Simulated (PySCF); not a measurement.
**Run report: C₅H₁₃NSi, spin–spin coupling calculation**

The run: spin–spin coupling calculation of C₅H₁₃NSi. Method and program: revPBE/STO-3G indirect spin-spin coupling, non-relativistic, IEF-PCM dimethylsulfoxide (PySCF 2.14.0).

The geometry comes from this level: GFN2-xTB. It belongs to a series of runs on one base structure; here: solvent dimethylsulfoxide; revPBE/STO-3G; level_shift 0.1.

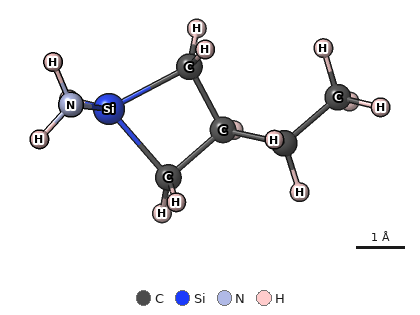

Fig. 1: The input geometry (ball-and-stick view, seen at a tilt). Bond lengths as drawn: C–C 1.52 to 1.54 Å, C–H 1.09 Å, C–Si 1.90 Å, H–N 1.01 Å, H–Si 1.47 Å and N–Si 1.73 Å.

Input file
```
{"job": {"kind": "j", "xc": "revPBE", "basis": "STO-3G", "solvent": "dimethylsulfoxide", "scf": {"level_shift": 0.1}}, "charge": 0, "multiplicity": 1}
C     -2.752541     0.316024    -0.052251
C     -1.578129    -0.653126    -0.125109
C     -0.352070    -0.131524     0.611217
C      0.841597    -1.111853     0.620748
Si     2.036799     0.307177     0.204086
N      2.912696     0.063751    -1.263164
C      0.322586     1.094275    -0.043576
H     -2.479446     1.278720    -0.478215
H     -3.052376     0.473020     0.982218
H     -3.606903    -0.073489    -0.602104
H     -1.874108    -1.612090     0.309792
H     -1.315954    -0.829904    -1.171487
H     -0.632798     0.111941     1.639385
H      0.748756    -1.852479    -0.170837
H      0.960673    -1.646395     1.559449
H      2.800622     0.832519     1.346638
H      3.270303     0.878589    -1.736251
H      3.612055    -0.661870    -1.274548
H      0.034456     1.191556    -1.088382
H      0.098634     2.035836     0.451180
```

The first line tells a small driver script what to run in PySCF; the rest is the geometry in Å.

Launched with:
```bash
OMP_NUM_THREADS=1 python <driver script> task.json out
```

Output
```
final grid: 148800 points
cycle   1  E = -535.9791556796  dE =  4.099e-01  |g| = 4.964e-01  |ddm| = 5.408e+00
cycle   2  E = -535.9908771348  dE = -1.172e-02  |g| = 4.782e-01  |ddm| = 1.390e+00
cycle   3  E = -536.0604921373  dE = -6.962e-02  |g| = 6.182e-02  |ddm| = 5.860e-01
cycle   4  E = -536.0617960446  dE = -1.304e-03  |g| = 1.096e-02  |ddm| = 9.349e-02
cycle   5  E = -536.0618349595  dE = -3.891e-05  |g| = 1.122e-03  |ddm| = 1.646e-02
cycle   6  E = -536.0618353969  dE = -4.374e-07  |g| = 5.636e-04  |ddm| = 2.913e-03
cycle   7  E = -536.0618354974  dE = -1.006e-07  |g| = 1.117e-04  |ddm| = 8.067e-04
cycle   8  E = -536.0618355020  dE = -4.608e-09  |g| = 2.145e-05  |ddm| = 1.978e-04
cycle   9  E = -536.0618355022  dE = -1.571e-10  |g| = 4.552e-06  |ddm| = 3.538e-05
level shift removed, Fock matrix diagonalised once more
converged SCF energy = -536.0618355022

Indirect spin-spin couplings (Hz)
  i      j    bonds     total        FC       PSO       DSO        SD
  0 C    1 C    1     24.440    24.916    -0.664     0.189         -
  0 C    2 C    2     -1.122    -1.102    -0.054     0.033         -
  0 C    3 C    3      1.862     1.902     0.013    -0.053         -
  0 C    6 C    3      0.404     0.398    -0.016     0.022         -
  0 C    7 H    1    100.934   100.302    -0.134     0.766         -
  0 C    8 H    1    100.765   100.148    -0.126     0.743         -
  0 C    9 H    1    100.409    99.818    -0.118     0.709         -
  0 C   10 H    2     -3.988    -3.806    -0.010    -0.172         -
  0 C   11 H    2     -3.770    -3.607    -0.010    -0.154         -
  0 C   12 H    3      1.300     1.229    -0.023     0.094         -
  0 C   13 H    4     -0.386    -0.240     0.051    -0.196         -
  0 C   14 H    4     -0.267    -0.094     0.053    -0.227         -
  0 C   15 H    5     -0.185    -0.031     0.039    -0.194         -
  0 C   17 H    6     -0.158     0.005     0.036    -0.200         -
  1 C    2 C    1     23.747    24.307    -0.826     0.266         -
  1 C    3 C    2     -0.901    -0.883    -0.051     0.033         -
  1 C    4 Si   3     -4.480    -4.516    -0.004     0.029     0.011
  1 C    5 N    4     -0.292    -0.296    -0.009     0.011     0.002
  1 C    6 C    2     -1.110    -1.074    -0.068     0.032         -
  1 C    7 H    2     -3.884    -3.756    -0.009    -0.119         -
  1 C    8 H    2     -3.906    -3.762    -0.007    -0.137         -
  1 C    9 H    2     -3.528    -3.368     0.002    -0.162         -
  1 C   10 H    1    100.751    99.940    -0.200     1.011         -
  1 C   11 H    1    102.539   101.710    -0.217     1.047         -
  1 C   12 H    2     -3.436    -3.389    -0.040    -0.006         -
  1 C   13 H    3      2.962     2.737    -0.029     0.254         -
  1 C   14 H    3      0.640     0.775     0.023    -0.158         -
  1 C   15 H    4      0.689     0.931     0.050    -0.292         -
  1 C   18 H    3      2.838     2.643    -0.050     0.245         -
  1 C   19 H    3      0.675     0.837     0.019    -0.181         -
  2 C    3 C    1     22.558    22.360    -0.071     0.269         -
  2 C    4 Si   2      5.673     5.482     0.160    -0.046     0.077
  2 C    5 N    3     -0.395    -0.414    -0.008     0.022     0.003
  2 C    6 C    1     22.876    22.694    -0.090     0.273         -
  2 C    7 H    3      1.062     0.967    -0.033     0.128         -
  2 C    8 H    3      1.002     0.912    -0.033     0.123         -
  2 C    9 H    3      4.816     5.089     0.075    -0.348         -
  2 C   10 H    2     -3.498    -3.489    -0.047     0.038         -
  2 C   11 H    2     -3.805    -3.813    -0.055     0.062         -
  2 C   12 H    1    103.354   102.416    -0.369     1.308         -
  2 C   13 H    2     -3.967    -4.087     0.086     0.033         -
  2 C   14 H    2     -3.283    -3.304     0.050    -0.029         -
  2 C   15 H    3     -0.113     0.076    -0.006    -0.183         -
  2 C   16 H    4     -0.395    -0.113     0.036    -0.317         -
  2 C   17 H    4     -0.387    -0.109     0.035    -0.313         -
  2 C   18 H    2     -3.979    -4.110     0.083     0.047         -
  2 C   19 H    2     -3.308    -3.331     0.041    -0.017         -
  3 C    4 Si   1    -34.547   -33.430     0.043    -0.114    -1.045
  3 C    5 N    2     -1.303    -1.268    -0.016     0.009    -0.028
  3 C    6 C    2     -0.649    -0.556    -0.144     0.052         -
  3 C    7 H    4     -0.374    -0.215     0.052    -0.212         -
  3 C    8 H    4     -0.324    -0.196     0.042    -0.170         -
  3 C   10 H    3      1.370     1.300    -0.063     0.132         -
  3 C   11 H    3      0.826     0.751    -0.032     0.107         -
  3 C   12 H    2     -3.682    -3.731     0.038     0.012         -
  3 C   13 H    1     99.989    99.286    -0.384     1.087         -
  3 C   14 H    1    100.523    99.875    -0.378     1.026         -
  3 C   15 H    2      3.731     3.850     0.097    -0.215         -
  3 C   16 H    3      4.273     4.677     0.070    -0.474         -
  3 C   17 H    3      0.385     0.435     0.038    -0.088         -
  3 C   18 H    3      0.550     0.720    -0.008    -0.163         -
  3 C   19 H    3      4.736     5.083     0.027    -0.374         -
  4 Si   5 N    1      1.839     4.176    -2.550     0.041     0.172
  4 Si   6 C    1    -34.721   -33.631     0.065    -0.116    -1.040
  4 Si  10 H    4      0.359     0.238    -0.084     0.184     0.020
  4 Si  11 H    4      0.516     0.436    -0.016     0.037     0.058
  4 Si  12 H    3     -1.616    -1.791     0.007     0.085     0.083
  4 Si  13 H    2      5.546     5.763    -0.241     0.057    -0.034
  4 Si  14 H    2      4.200     4.522    -0.192     0.111    -0.241
  4 Si  15 H    1   -165.230  -165.778     1.255    -0.398    -0.309
  4 Si  16 H    2      2.141     0.827     1.051     0.294    -0.031
  4 Si  17 H    2      2.134     0.818     1.051     0.292    -0.027
  4 Si  18 H    2      5.605     5.824    -0.234     0.050    -0.036
  4 Si  19 H    2      4.190     4.506    -0.185     0.104    -0.235
  5 N    6 C    2     -1.383    -1.345    -0.016     0.009    -0.030
  5 N   13 H    3     -0.277    -0.204    -0.051    -0.037     0.016
  5 N   14 H    3     -0.582    -0.685    -0.035     0.131     0.008
  5 N   15 H    2      3.152     3.006    -0.018     0.153     0.011
  5 N   16 H    1    -35.417   -34.425    -0.562    -0.456     0.026
  5 N   17 H    1    -35.473   -34.480    -0.563    -0.456     0.025
  5 N   18 H    3     -0.259    -0.185    -0.051    -0.039     0.016
  5 N   19 H    3     -0.584    -0.686    -0.035     0.130     0.008
  6 C    9 H    4     -0.276    -0.093     0.039    -0.222         -
  6 C   10 H    3      4.553     4.845     0.077    -0.369         -
  6 C   11 H    3      1.469     1.358    -0.040     0.150         -
  6 C   12 H    2     -3.547    -3.601     0.032     0.022         -
  6 C   13 H    3      0.507     0.680    -0.008    -0.165         -
  6 C   14 H    3      4.733     5.080     0.027    -0.375         -
  6 C   15 H    2      4.028     4.144     0.093    -0.209         -
  6 C   16 H    3      0.315     0.372     0.038    -0.094         -
  6 C   17 H    3      4.267     4.666     0.069    -0.468         -
  6 C   18 H    1     99.945    99.220    -0.390     1.114         -
  6 C   19 H    1    100.755   100.088    -0.382     1.049         -
  7 H    8 H    2    -12.581   -10.742     0.526    -2.365         -
  7 H    9 H    2    -12.638   -10.712     0.563    -2.489         -
  7 H   10 H    3      9.778    11.950     0.556    -2.728         -
  7 H   11 H    3      1.883     2.216    -0.003    -0.329         -
  7 H   12 H    4     -0.359    -0.187     0.001    -0.172         -
  7 H   13 H    5     -0.561     0.037     0.213    -0.812         -
  7 H   14 H    5     -0.804     0.032     0.266    -1.102         -
  7 H   15 H    6     -0.516    -0.011     0.117    -0.621         -
  7 H   16 H    7     -0.217    -0.002     0.059    -0.274         -
  7 H   17 H    7     -0.613    -0.002     0.126    -0.736         -
  7 H   18 H    5      1.604     0.067    -0.423     1.960         -
  7 H   19 H    5      1.035     0.005    -0.295     1.326         -
  8 H    9 H    2    -12.706   -10.740     0.580    -2.545         -
  8 H   10 H    3      2.076     2.443     0.006    -0.373         -
  8 H   11 H    3      9.556    11.719     0.550    -2.713         -
  8 H   12 H    4      1.133    -0.086    -0.397     1.616         -
  8 H   13 H    5     -0.678     0.008     0.238    -0.925         -
  8 H   14 H    5     -0.337     0.002     0.112    -0.451         -
  8 H   15 H    6     -0.409     0.008     0.107    -0.524         -
  8 H   16 H    7     -0.580    -0.001     0.143    -0.721         -
  8 H   17 H    7     -0.672     0.002     0.158    -0.831         -
  8 H   18 H    5     -0.524     0.046     0.146    -0.717         -
  9 H   10 H    3      1.704     2.124     0.019    -0.439         -
  9 H   11 H    3      1.858     2.186    -0.009    -0.319         -
  9 H   12 H    4     -1.511    -0.427     0.303    -1.388         -
  9 H   13 H    5     -0.412     0.068     0.181    -0.661         -
  9 H   14 H    5     -0.733     0.014     0.229    -0.977         -
  9 H   15 H    6     -0.719     0.012     0.181    -0.912         -
  9 H   16 H    7     -0.467     0.023     0.121    -0.611         -
  9 H   17 H    7     -0.581    -0.004     0.135    -0.712         -
  9 H   18 H    5     -0.229     0.130     0.105    -0.464         -
  9 H   19 H    5     -0.732     0.035     0.203    -0.970         -
 10 H   11 H    2    -12.261   -10.900     0.428    -1.789         -
 10 H   12 H    3      1.481     1.667    -0.006    -0.180         -
 10 H   13 H    4      0.448    -0.301    -0.257     1.007         -
 10 H   15 H    5     -0.886    -0.034     0.200    -1.052         -
 10 H   16 H    6     -0.839    -0.010     0.181    -1.010         -
 10 H   17 H    6     -0.518     0.052     0.133    -0.704         -
 10 H   18 H    4     -1.604    -0.551     0.316    -1.370         -
 10 H   19 H    4     -1.203     0.024     0.361    -1.588         -
 11 H   12 H    3      9.363    11.367     0.544    -2.548         -
 11 H   13 H    4      1.139    -0.201    -0.408     1.748         -
 11 H   14 H    4     -1.148    -0.180     0.243    -1.211         -
 11 H   15 H    5     -1.039     0.030     0.188    -1.257         -
 11 H   16 H    6     -0.335    -0.010     0.031    -0.356         -
 11 H   17 H    6     -0.344    -0.009     0.033    -0.368         -
 11 H   18 H    4      1.365    -0.214    -0.476     2.056         -
 11 H   19 H    4     -1.138    -0.221     0.225    -1.142         -
 12 H   13 H    3      5.923     7.632     0.456    -2.164         -
 12 H   14 H    3      6.731     6.284    -0.213     0.660         -
 12 H   15 H    4      0.503     0.619    -0.052    -0.064         -
 12 H   16 H    5     -1.177     0.035     0.229    -1.441         -
 12 H   17 H    5     -1.167     0.038     0.229    -1.434         -
 12 H   18 H    3      5.838     7.537     0.446    -2.145         -
 12 H   19 H    3      6.640     6.173    -0.230     0.698         -
 13 H   14 H    2    -12.260   -10.954     0.491    -1.797         -
 13 H   15 H    3      1.938     3.763     0.236    -2.061         -
 13 H   16 H    4     -1.862    -0.561     0.147    -1.447         -
 13 H   17 H    4      0.460     0.242    -0.081     0.300         -
 13 H   19 H    4     -2.262    -0.633     0.378    -2.007         -
 14 H   15 H    3      0.171     0.322    -0.047    -0.103         -
 14 H   16 H    4     -1.428     0.219     0.241    -1.888         -
 14 H   17 H    4     -0.711    -0.117     0.083    -0.677         -
 14 H   18 H    4     -2.261    -0.635     0.377    -2.003         -
 14 H   19 H    4      0.851     2.058     0.268    -1.475         -
 15 H   16 H    3     -3.452    -2.395     0.099    -1.156         -
 15 H   17 H    3     -3.493    -2.414     0.102    -1.181         -
 15 H   18 H    3      1.950     3.756     0.230    -2.036         -
 15 H   19 H    3      0.130     0.258    -0.055    -0.072         -
 16 H   17 H    2     -6.646    -4.081     1.760    -4.324         -
 16 H   18 H    4      0.434     0.236    -0.081     0.279         -
 16 H   19 H    4     -0.709    -0.112     0.081    -0.678         -
 17 H   18 H    4     -1.839    -0.563     0.141    -1.417         -
 17 H   19 H    4     -1.428     0.210     0.238    -1.877         -
 18 H   19 H    2    -12.111   -10.866     0.466    -1.712         -
```

Results in brief

```csv
quantity,value
outcome,converged
total energy,−536.061836 hartree
HOMO,−1.85 eV
LUMO,5.78 eV
dipole moment,1.87 D
hardware,"1 CPU thread, shared host"
wall time,8 s
peak memory,0.71 GiB
```

Notes

Settings chosen away from the usual ones: solvent dimethylsulfoxide; revPBE/STO-3G; level_shift 0.1.

Hardware: one thread of Arm Neoverse V1. The machine was shared with other jobs.
